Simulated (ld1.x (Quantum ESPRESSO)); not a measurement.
**Pseudopotential generation for Eu: RRKJ, PBEsol**

Task: generate the file, and judge it by its errors in other configurations, its logarithmic derivatives, its ghosts and its cutoff.

Method: ld1.x (Quantum ESPRESSO) 7.5, PBEsol, scalar-relativistic.

### Step 1. Settings

Typed settings, in words:

- element: europium (Eu, Z = 63)
- type: norm-conserving RRKJ (Kleinman–Bylander form)
- frozen core: [Xe]
- valence charge: 9
- reference configuration: 4f6.5 5d0.5 6s2 6p0
- partial waves: 6p (bound, empty): rc 4.05 bohr; 5d (bound): rc 3.05 bohr; 4f (bound): rc 1.20 bohr; 6s (bound): rc 2.75 bohr
- local potential: the s channel
- core correction: Bessel-smoothed model core inside 1.00 bohr

### Step 2. Generation

Input file Eu.in:

```
 &input
   title='Eu', zed=63., rel=1, dft='PBESOL', iswitch=3,
   config='[Xe] 4f6.5 5d0.5 6s2 6p0',
   nld=4, rlderiv=4.40, eminld=-2.0, emaxld=5.0, deld=0.02
 /
 &inputp
   pseudotype=2, tm=.false., lloc=0,
   nlcc=.true., new_core_ps=.true., rcore=1.00,
   file_pseudopw='Eu.UPF', file_wfcaegen='ae.wfc', file_wfcncgen='nc.wfc', file_beta='beta', file_chi='chi'
 /
4
6P  2  1   0.00   0.00  4.05  4.05  0.0
5D  3  2   0.50   0.00  3.05  3.05  0.0
4F  4  3   6.50   0.00  1.20  1.20  0.0
6S  1  0   2.00   0.00  2.75  2.75  0.0
 &test
   configts(1)='4f6.5 5d0.5 6s2 6p0'
 /
```

Started as:

```bash
$ ld1.x < Eu.in > Eu.out
```

The output, Eu.out (without the banner and most projector matrices):

```text
     Program LD1 v.7.5
     --------------------------- All-electron run ----------------------------

     Eu
     scalar relativistic calculation

     atomic number is 63.00
     dft =PBESOL   lsd =0 sic =0 latt =0  beta=0.20 tr2=1.0E-14
     Exchange-correlation= PBESOL
                           (   1   4  10   8   0   0   0)
     mesh =1261 r(mesh) = 100.16965 a.u. xmin = -7.00 dx = 0.01250
     1 Ry =  13.60569312 eV, c = 137.03599908

     n l     nl                  e(Ry)          e(Ha)          e(eV)
     1 0     1S 1( 2.00)     -3553.9495     -1776.9748    -48353.9469
     2 0     2S 1( 2.00)      -583.8258      -291.9129     -7943.3543
     2 1     2P 1( 6.00)      -520.2374      -260.1187     -7078.1901
     3 0     3S 1( 2.00)      -128.6687       -64.3344     -1750.6271
     3 1     3P 1( 6.00)      -108.8834       -54.4417     -1481.4343
     4 0     4S 1( 2.00)       -25.7244       -12.8622      -349.9983
     4 1     4P 1( 6.00)       -19.2110        -9.6055      -261.3788
     3 2     3D 1(10.00)       -82.4236       -41.2118     -1121.4296
     5 0     5S 1( 2.00)        -3.4157        -1.7078       -46.4728
     5 1     5P 1( 6.00)        -1.8545        -0.9273       -25.2324
     4 2     4D 1(10.00)       -10.1389        -5.0695      -137.9472
     4 3     4F 1( 6.50)        -0.4011        -0.2006        -5.4573
     5 2     5D 1( 0.50)        -0.1562        -0.0781        -2.1254
     6 0     6S 1( 2.00)        -0.2858        -0.1429        -3.8892
     6 1     6P 1( 0.00)        -0.0931        -0.0465        -1.2665

     final scf error:  6.8E-15 reached in  33 iterations

     Etot =  -21680.527007 Ry,  -10840.263503 Ha, -294978.597202 eV

     Ekin =   23227.341780 Ry,   11613.670890 Ha,  316024.084325 eV
     Encl =  -52841.608377 Ry,  -26420.804189 Ha, -718946.707706 eV
     Eh   =    8409.850291 Ry,    4204.925145 Ha,  114421.842268 eV
     Exc  =    -476.110701 Ry,    -238.055350 Ha,   -6477.816088 eV

     normalization and overlap integrals

     s(1S/1S) =  1.000000  <r> =   0.0223  <r2> =    0.0007  r(max) =   0.0142
     s(2S/2S) =  1.000000  <r> =   0.0951  <r2> =    0.0107  r(max) =   0.0806
     s(2P/2P) =  1.000000  <r> =   0.0839  <r2> =    0.0086  r(max) =   0.0652
     s(3S/3S) =  1.000000  <r> =   0.2497  <r2> =    0.0712  r(max) =   0.2304
     s(3P/3P) =  1.000000  <r> =   0.2481  <r2> =    0.0713  r(max) =   0.2247
     s(4S/4S) =  1.000000  <r> =   0.5658  <r2> =    0.3613  r(max) =   0.5256
     s(4P/4P) =  1.000000  <r> =   0.5990  <r2> =    0.4082  r(max) =   0.5526
     s(3D/3D) =  1.000000  <r> =   0.2260  <r2> =    0.0601  r(max) =   0.1839
     s(5S/5S) =  1.000000  <r> =   1.3699  <r2> =    2.1122  r(max) =   1.2298
     s(5P/5P) =  1.000000  <r> =   1.6098  <r2> =    2.9489  r(max) =   1.3936
     s(4D/4D) =  1.000000  <r> =   0.6530  <r2> =    0.4949  r(max) =   0.5737
     s(4F/4F) =  1.000000  <r> =   0.9301  <r2> =    1.1704  r(max) =   0.5882
     s(5D/5D) =  1.000000  <r> =   3.0563  <r2> =   11.6568  r(max) =   2.0531
     s(6S/6S) =  1.000000  <r> =   4.1261  <r2> =   19.3333  r(max) =   3.5144
     s(6P/6P) =  1.000000  <r> =   5.7677  <r2> =   38.3802  r(max) =   4.7439

     ------------------------ End of All-electron run ------------------------

     --------------------- Generating NC pseudopotential ---------------------

      Generating local pot.: lloc=0, matching radius rcloc =   2.7500

      Computing core charge for nlcc:

       r > 1.01 : true rho core
      Core charge pseudized with two Bessel functions
      Integrated core pseudo-charge :  23.29

      Wfc   6P  rcut= 4.083  Estimated cut-off energy=       10.27 Ry
      This function has    0 nodes for 0 < r <    4.083

      Wfc   5D  rcut= 3.025  Estimated cut-off energy=       25.42 Ry
      This function has    0 nodes for 0 < r <    3.025

      Wfc   4F  rcut= 1.199  Estimated cut-off energy=      205.89 Ry
      This function has    0 nodes for 0 < r <    1.199

     ------------------- End of pseudopotential generation -------------------

     [... the all-electron block is printed once more ...]


     Computing logarithmic derivative in   4.37381
     Message from routine compute phi:
     negative determinant

      ld=  -0.172211 f2ae  0.087445 faenor  0.569314
     Computing logarithmic derivative in   4.37381
     Computing the partial wave expansion
       no projector for channel:   0
     R is outside the sphere for l=    1 j= 0.00
     R is outside the sphere for l=    2 j= 0.00
     R is outside the sphere for l=    3 j= 0.00

     ---------------------- Testing the pseudopotential ----------------------

     Eu
     scalar relativistic calculation

     atomic number is 63.00   valence charge is  9.00
     dft =PBESOL   lsd =0 sic =0 latt =0  beta=0.20 tr2=1.0E-14
     mesh =1261 r(mesh) = 100.16965 xmin = -7.00 dx = 0.01250

     n l     nl             e AE (Ry)        e PS (Ry)    De AE-PS (Ry)
     4 3     4F   1( 6.50)       -0.40110       -0.40110        0.00000
     3 2     5D   1( 0.50)       -0.15622       -0.15622        0.00000
     1 0     6S   1( 2.00)       -0.28585       -0.28585       -0.00000
     2 1     6P   1( 0.00)       -0.09308       -0.09308        0.00000

     eps = 1.6E-16  iter =  4

     Etot =  -21680.527007 Ry,  -10840.263503 Ha, -294978.597202 eV
     Etotps =  -104.020041 Ry,     -52.010021 Ha,   -1415.264757 eV

     Ekin =     166.555447 Ry,      83.277724 Ha,    2266.102303 eV
     Encl =     -88.816886 Ry,     -44.408443 Ha,   -1208.415300 eV
     Ehrt =      51.586777 Ry,      25.793389 Ha,     701.873860 eV
     Ecxc =     -68.899737 Ry,     -34.449869 Ha,    -937.428679 eV
     (Ecc =     -50.189507 Ry,     -25.094754 Ha,    -682.863032 eV)
     Epseu=    -164.445642 Ry,     -82.222821 Ha,   -2237.396942 eV

     ---------------------- End of pseudopotential test ----------------------
```

Run time: 2.4 s. Hardware: 1 thread of Neoverse-V2, shared host. This counts the later configuration tests of the new file too.

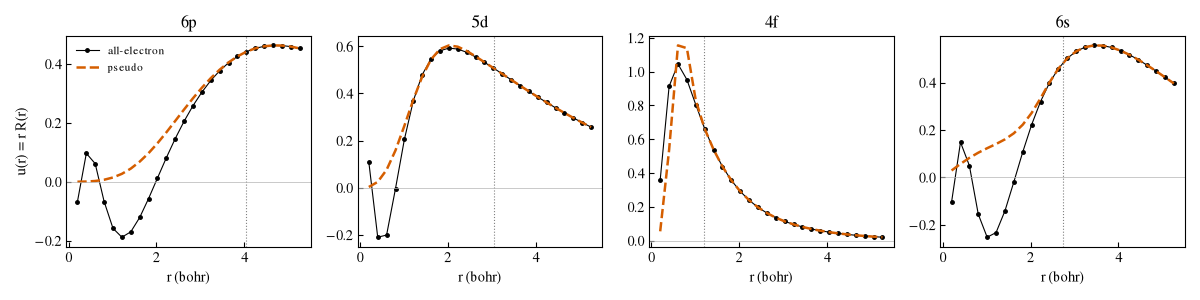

All-electron and pseudo partial waves (6p, 5d, 4f, 6s), with the matching radii dotted. The curves join 26 sampled radii, too few to resolve the innermost nodes.

(Continued in part 2 of 2.)
